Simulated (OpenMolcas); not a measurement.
# Single-point calculation, with input and output: S$_{2}$O (part 1 of 2)

The run: single-point calculation of S$_{2}$O (Disulfur monoxide). Method and program: ACPF/STO-3G, RHF (OpenMolcas 26.06).

The geometry comes from this level: GFN2-xTB.

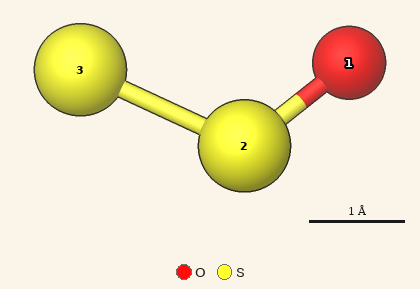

Fig. 1: The structure (ball-and-stick view, seen at a tilt; atoms are numbered from 1 in the order of the input).

## Input file
```
* OS2 ACPF
>>> EXPORT MOLCAS_PRINT=2

&gateway
  baslib
  $CurrDir
  coord
  coord.xyz
  basis
  STO-3G
  group
  NoSym

&seward

&scf
  thresholds
  1e-10 1e-07 1e-07 1e-05
  prorbitals
  1 1

&motra
  frozen
  11

&guga
  electrons
  18
  spin
  1
  inactive
  9
  active
  0
  ciall
  1

&cpf
  acpf
```

## File coord.xyz
```
3

O      0.431370     1.195520     0.483120
S      0.559470    -0.210460     0.159300
S     -0.990830    -0.985060    -0.642420
```

Launched with:
```bash
export MOLCAS_MEM=1860
pymolcas test.inp > test.log
```

## Log
```
--- Start Module: gateway ---

                                              &GATEWAY

                       available to each process: 1.9 GB of memory, 1 thread

 Basis Set     1 Label: O.STO-3G
 Basis set is read from library:.
 basistype.tbl is not found

 Basis Set     2 Label: S.STO-3G
 Basis set is read from library:.
 basistype.tbl is not found

++    Symmetry information:
      ---------------------

                    Character Table for C1

                             E
                    a        1  x, y, xy, Rz, z, xz, Ry, yz, Rx, I
--

++    Basis set information:
      ----------------------

      Basis set label: O.STO-3G.........

      Electronic valence basis set:
      ------------------
      Associated Effective Charge   8.000000 au
      Associated Actual Charge      8.000000 au
      Nuclear Model: Point charge

      Shell  nPrim  nBasis  Cartesian Spherical Contaminant
         s       6       2        X
         p       3       1        X

      Basis set label: S.STO-3G.........

      Electronic valence basis set:
      ------------------
      Associated Effective Charge  16.000000 au
      Associated Actual Charge     16.000000 au
      Nuclear Model: Point charge

      Shell  nPrim  nBasis  Cartesian Spherical Contaminant
         s       9       3        X
         p       6       2        X
--

++    Molecular structure info:
      -------------------------

                    ************************************************
                    **** Cartesian Coordinates / bohr, angstrom ****
                    ************************************************

     Center  Label                x              y              z                     x              y              z
        1      O1               0.815171       2.259205       0.912964              0.431370       1.195520       0.483120
        2      S2               1.057245      -0.397712       0.301033              0.559470      -0.210460       0.159300
        3      S3              -1.872397      -1.861494      -1.213998             -0.990830      -0.985060      -0.642420

                    ***************************************
                    *    InterNuclear Distances / bohr    *
                    ***************************************

               1 O1            2 S2            3 S3
    1 O1       0.000000
    2 S2       2.737201        0.000000
    3 S3       5.359772        3.608432        0.000000

                    *******************************************
                    *    InterNuclear Distances / angstrom    *
                    *******************************************

               1 O1            2 S2            3 S3
    1 O1       0.000000
    2 S2       1.448464        0.000000
    3 S3       2.836269        1.909500        0.000000
--

            Nuclear Potential Energy            141.58965799 au

--- Stop Module: gateway /rc=_RC_ALL_IS_WELL_ ---

--- Start Module: seward ---

                                              &SEWARD

                       available to each process: 1.9 GB of memory, 1 thread

               SEWARD will generate:
                  Multipole Moment integrals up to order  2
                  Kinetic Energy integrals
                  Nuclear Attraction integrals (point charge)
                  One-Electron Hamiltonian integrals
                  Velocity integrals
                  Orbital angular momentum around ( -0.1629  -0.4515  -0.1825 )
                  Velocity quadrupole around ( -0.1629  -0.4515  -0.1825 )
                  Two-Electron Repulsion integrals

                   Integrals are discarded if absolute value <: 1.00E-14
                   Integral cutoff threshold is set to       <: 1.00E-16

            Nuclear Potential Energy            141.58965799 au

      Basis set specifications :
      Symmetry species         a
      Basis functions           23

--- Stop Module: seward /rc=_RC_ALL_IS_WELL_ ---

--- Start Module: scf ---

                                                &SCF

                       available to each process: 1.9 GB of memory, 1 thread

++    Input section:
      --------------

      Header of the integral files:

      Cartesian coordinates in angstrom:
      -----------------------------------------------------
      No.  Label        X            Y            Z
      -----------------------------------------------------
       1   O1         0.43137000   1.19552000   0.48312000
       2   S2         0.55947000  -0.21046000   0.15930000
       3   S3        -0.99083000  -0.98506000  -0.64242000
      -----------------------------------------------------
      Nuclear repulsion energy =  141.58965799
--

++    Orbital specifications:
      -----------------------

      Symmetry species               1
                                     a
      Frozen orbitals                0
      Occupied orbitals             20
      Secondary orbitals             3
      Deleted orbitals               0
      Total number of orbitals      23
      Number of basis functions     23
--

      Molecular charge                           0.000

++    Optimization specifications:
      ----------------------------

      SCF Algorithm: Conventional
      Minimized density differences are used
      Number of density matrices in core                 5
      Maximum number of NDDO SCF iterations            400
      Maximum number of HF SCF iterations              400
      Threshold for SCF energy change             1.00E-10
      Threshold for density matrix                1.00E-07
      Threshold for Fock matrix                   1.00E-07
      Threshold for linear dependence             1.00E-09
      Threshold at which DIIS is turned on        1.50E-01
      Maximum depth in the DIIS procedure                5
      Maximum depth in the BFGS Hessian update          30
      Threshold at which QNR/C2DIIS is turned on  7.50E-02
      Threshold for Norm(delta) (QNR/C2DIIS)      1.00E-05
      All orbitals punched on: SCFORB
--

      Input vectors read from INPORB
      Orbital file label: *Guess orbitals

++ Convergence information
                                   SCF        iterations: Energy and convergence statistics

Iter     Tot. SCF        One-elec.       Two-elec.     Energy      Max Dij or  Max Fij      DNorm      TNorm      AccCon     Time
         Energy          Energy          Energy        Change      Delta Norm                                                in Sec.
   1  -859.588066929 -1476.530524715   475.352799794   0.00E+00    8.68E-01*   2.00E-01*    1.04E+01   1.21E+02   None         0.
   2  -859.612566652 -1479.109627806   477.907403162  -2.45E-02*   3.49E-01*   1.74E-01*    3.71E+00   1.22E+02   EDIIS        0.
   3  -859.947078887 -1477.990651113   476.453914235  -3.35E-01*   4.83E-01*   9.75E-02*    1.23E+00   1.21E+02   EDIIS        0.
   4  -859.961477671 -1478.005703413   476.454567751  -1.44E-02*   5.52E-02*   4.78E-02*    6.10E-01   1.21E+02   EDIIS        0.
   5  -860.004005043 -1477.915759788   476.322096754  -4.25E-02*   3.53E-02*   8.81E-03*    1.31E-01   1.21E+02   c2DIIS       0.
   6  -860.005115961 -1477.967957272   476.373183319  -1.11E-03*   1.40E-02*   7.56E-03*    4.95E-02   1.21E+02   QNRc2DIIS    0.
   7  -860.005441094 -1477.950074364   476.354975279  -3.25E-04*   2.57E-02*   5.13E-03*    2.17E-02   1.21E+02   QNRc2DIIS    0.
   8  -860.005757596 -1477.951044500   476.355628912  -3.17E-04*   9.03E-03*   1.75E-03*    7.80E-03   1.21E+02   QNRc2DIIS    0.
   9  -860.005801341 -1477.966803774   476.371344442  -4.37E-05*   3.17E-03*   1.13E-03*    3.44E-03   1.21E+02   QNRc2DIIS    0.
  10  -860.005811820 -1477.963608156   476.368138344  -1.05E-05*   1.74E-03*   5.59E-04*    2.56E-03   1.21E+02   QNRc2DIIS    0.
  11  -860.005814513 -1477.962469859   476.366997355  -2.69E-06*   5.29E-04*   1.19E-04*    1.51E-03   1.21E+02   QNRc2DIIS    0.
  12  -860.005814733 -1477.962437347   476.366964622  -2.21E-07*   2.66E-05*   1.18E-05*    1.91E-04   1.21E+02   QNRc2DIIS    0.
  13  -860.005814734 -1477.962420901   476.366948175  -9.02E-10*   7.70E-06    2.60E-06*    5.23E-05   1.21E+02   QNRc2DIIS    0.
  14  -860.005814734 -1477.962421831   476.366949105  -8.74E-11    2.97E-06    7.76E-07*    1.46E-04   1.21E+02   QNRc2DIIS    0.
  15  -860.005814734 -1477.962422952   476.366950226  -9.44E-12    6.61E-07    1.80E-07*    7.02E-04   1.21E+02   QNRc2DIIS    0.
  16  -860.005814734 -1477.962423107   476.366950381  -2.27E-13    4.93E-08    1.76E-08     4.40E-02   1.21E+02   QNRc2DIIS    0.

       Convergence after  16 Iterations
--

 *****************************************************************************************************************************
 *                                             SCF/KS-DFT Program, Final results                                             *
 *                                                       Final Results                                                       *
 *****************************************************************************************************************************

::    Total SCF energy                               -860.0058147342
      One-electron energy                           -1477.9624231071
      Two-electron energy                             476.3669503814
      Nuclear repulsion energy                        141.5896579916
      Kinetic energy (interpolated)                   850.9136075983
      Virial theorem                                    1.0106852294
      Total spin, S(S+1)                                0.0000000000
      Total spin, S                                     0.0000000000
      Max non-diagonal density matrix element           0.0000000540
      Max non-diagonal Fock matrix element              0.0000000076

      All orbitals with orbital energies smaller than  E(LUMO)+0.5 are printed

++    Molecular orbitals:
      -------------------

      Title: SCF orbitals

      Molecular orbitals for symmetry species 1: a

          Orbital            1         2         3         4         5         6         7         8         9        10
          Energy          -90.9768  -90.6396  -20.2344   -8.8643   -8.5666   -6.4975   -6.4929   -6.4921   -6.1990   -6.1942
          Occ. No.          2.0000    2.0000    2.0000    2.0000    2.0000    2.0000    2.0000    2.0000    2.0000    2.0000

          Orbital           11        12        13        14        15        16        17        18        19        20
          Energy           -6.1918   -1.3496   -0.9634   -0.6944   -0.5209   -0.4934   -0.4845   -0.3047   -0.2371   -0.2172
          Occ. No.          2.0000    2.0000    2.0000    2.0000    2.0000    2.0000    2.0000    2.0000    2.0000    2.0000

          Orbital           21        22        23
          Energy            0.1257    0.4079    0.5659
          Occ. No.          0.0000    0.0000    0.0000

--

++    Molecular charges:
      ------------------

      Mulliken charges per centre and basis function type
      ---------------------------------------------------

                O1      S2      S3
      1s       3.9374  5.7933  5.9520
      2px      1.8650  3.4329  3.1733
      2pz      1.3721  3.2317  3.3380
      2py      1.1946  3.0056  3.7041
      Total    8.3691 15.4635 16.1674

      N-E     -0.3691  0.5365 -0.1674

      Total electronic charge=   40.000000

      Total            charge=   -0.000000
--

++    Molecular properties:
      ---------------------

      Charge (e):
                      =   -0.0000
      Dipole Moment (debye):
      Origin of the operator (angstrom)=   -0.0862   -0.2389   -0.0966
                   X=  1.3668E+00               Y= -6.8293E-01               Z=  3.4440E-01           Total=  1.5663E+00
      Quadrupole Moment (debye*angstrom):
      Origin of the operator (angstrom)=   -0.0862   -0.2389   -0.0966
                  XX= -2.7129E+01              XY= -1.0446E+00              XZ= -1.3138E+00              YY= -3.0379E+01
                  YZ= -1.9792E+00              ZZ= -2.5464E+01
      In traceless form (debye*angstrom)
                  XX=  7.9204E-01              XY= -1.5669E+00              XZ= -1.9707E+00              YY= -4.0819E+00
                  YZ= -2.9688E+00              ZZ=  3.2899E+00
--

--- Stop Module: scf /rc=_RC_ALL_IS_WELL_ ---

--- Start Module: motra ---

                                               &MOTRA

                       available to each process: 1.9 GB of memory, 1 thread

      *** WARNING: Default frozen orbitals is overwritten by user input.
      *** Default values:  11

      Header of the integral files:

      Header of MO coefficients source file:
      * SCF orbitals

      Cartesian coordinates in angstrom:
      -----------------------------------------------------
      No.  Label        X            Y            Z
      -----------------------------------------------------
       1   O1         0.43137000   1.19552000   0.48312000
       2   S2         0.55947000  -0.21046000   0.15930000
       3   S3        -0.99083000  -0.98506000  -0.64242000
      -----------------------------------------------------
      Nuclear repulsion energy =  141.58965799

      Orbital specifications:
      -----------------------

      Symmetry species:              1
      Number of basis functions:    23
      Frozen orbitals:              11
      Deleted orbitals:              0
      Number of orbitals used:      12

       SYMMETRY  BASIS FUNCTIONS       ORBITALS      INTEGRALS   CPU(SEC)  I/O(SEC)
        1 1 1 1   23  23  23  23    12  12  12  12        3081       0.00      0.00

       TOTAL CPU TIME(SEC)    0.00TOTAL I/O TIME(SEC)    0.00

--- Stop Module: motra /rc=_RC_ALL_IS_WELL_ ---

--- Start Module: guga ---

                                               &GUGA

                       available to each process: 1.9 GB of memory, 1 thread

      ************************************************************************************************************************
      *                                                        Title:                                                        *
      *                                                 (No title was given)                                                 *
      ************************************************************************************************************************

      ALL SINGLE AND DOUBLE REPLACEMENTS

      NUMBER OF ELECTRONS IN CI        18
      TOTAL SPIN QUANTUM NUMBER      0.00

              ORBITALS PER SYMMETRY
                  1
      INACTIVE    9
      ACTIVE      0
      VALENCE     0
      CORE        0
      ONEOCC      0
  Number of vertices                   59                   51

      INTERNAL CONFIGURATIONS (FORMAL)

      NUMBER OF VALENCE STATES               1
      NUMBER OF DOUBLET COUPLED SINGLES      9
      NUMBER OF TRIPLET COUPLED DOUBLES     36
      NUMBER OF SINGLET COUPLED DOUBLES     45

      ONE CLOSED SHELL REFERENCE STATE
      WAVE-FUNCTION SYMMETRY LABEL:  1

      INTERNAL CONFIGURATIONS (REAL)

      NUMBER OF VALENCE STATES               1
      NUMBER OF DOUBLET COUPLED SINGLES      9
      NUMBER OF TRIPLET COUPLED DOUBLES     36
      NUMBER OF SINGLET COUPLED DOUBLES     45

      COEFFICIENTS FOR DIAG      911
      TIME FOR DIAG                0

      COEFFICIENTS FOR ABCI      171
      MAXIMUM NUMBER OF ELEMENTS    17
      TIME FOR ABCI                0

      COEFFICIENTS FOR IJKL    13338
      TIME FOR IJKL                0

      COEFFICIENTS FOR AIBJ     2367
      DIFFERENT TYPES       36       45      648      810      288      360       90
      TIME FOR AIBJ                0

      COEFFICIENTS FOR AIJK     4563
      TIME FOR AIJK                0

      COEFFICIENTS FOR IJ        702

      COEFFICIENTS FOR AI        180
      TIME FOR ONEEL               0
--- Stop Module: guga /rc=_RC_ALL_IS_WELL_ ---

--- Start Module: cpf ---

                                                &CPF

                       available to each process: 1.9 GB of memory, 1 thread
```

Timing: the OpenMolcas run behind this (3 atoms in its input) took 1.9 s on one thread of Arm Neoverse V1. The host was shared with other jobs, which can slow a run.
